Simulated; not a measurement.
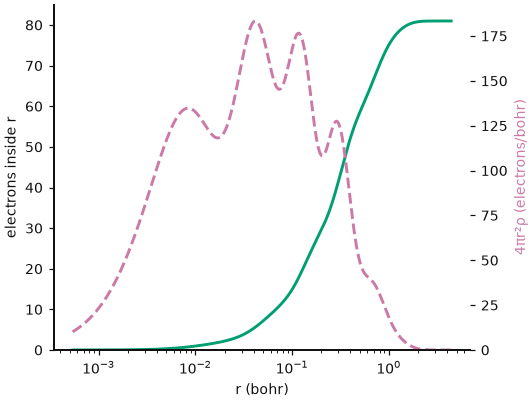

The neptunium ion Np¹²⁺ in the configuration [Xe] 4f14 5d10 6s2 6p1 (high spin). The calculation used the in-house radial solver at this level: scalar-relativistic Kohn-Sham, Slater X-alpha with alpha = 0.668, spin-polarised, spherical densities, finite nucleus.

The plot shows the number of electrons inside radius r (solid) and the radial density 4πr²ρ (dashed).

### What does the plot show?

The count levels off at 81 electrons. Half of them lie within 0.293 bohr, 90 % within 0.894 bohr and 99 % within 1.61 bohr. The radial density has minima at 0.0171, 0.0737 and 0.205 bohr, where the count stands at 1.8, 10.9 and 30.1; these part the shells that the density resolves.

The run behind this needed 0.38 s on one thread (processor not recorded).
